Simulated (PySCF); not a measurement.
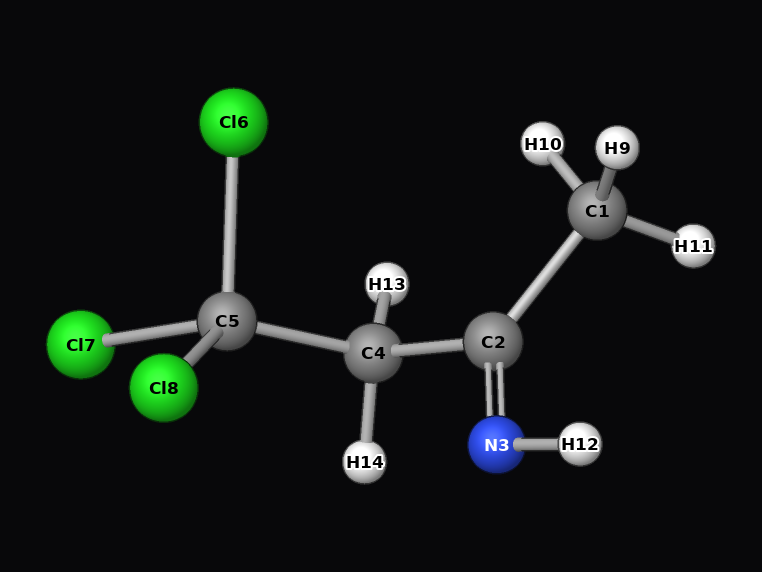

The questions are on isotropic NMR shieldings of the H atoms. Geometry: a frame of a GFN2-xTB molecular-dynamics simulation, not a minimum. Method: GIAO PBE0/pcSseg-1 NMR shielding, non-relativistic, gas phase (PySCF 2.14.0).

Question: Which H atom is the most shielded (lowest chemical shift)?

Answer: H10 (30.22 ppm).

Question: Which H atom is the least shielded (highest chemical shift)?

Answer: H12 (20.41 ppm).

Question: How wide is the range of H shifts?

Answer: 9.81 ppm.

Give the isotropic NMR shieldings of the H atoms atom by atom.

| atom | σ (ppm) |
| --- | --- |
| H9 | 28.77 |
| H10 | 30.22 |
| H11 | 30.12 |
| H12 | 20.41 |
| H13 | 27.71 |
| H14 | 29.87 |

The PBE0/pcSseg-1 NMR shielding run behind this (14 atoms in its input) took 19 s of wall time on one thread of Intel Xeon 6975P-C, with a peak memory of 0.86 GiB. The host was shared with other jobs.
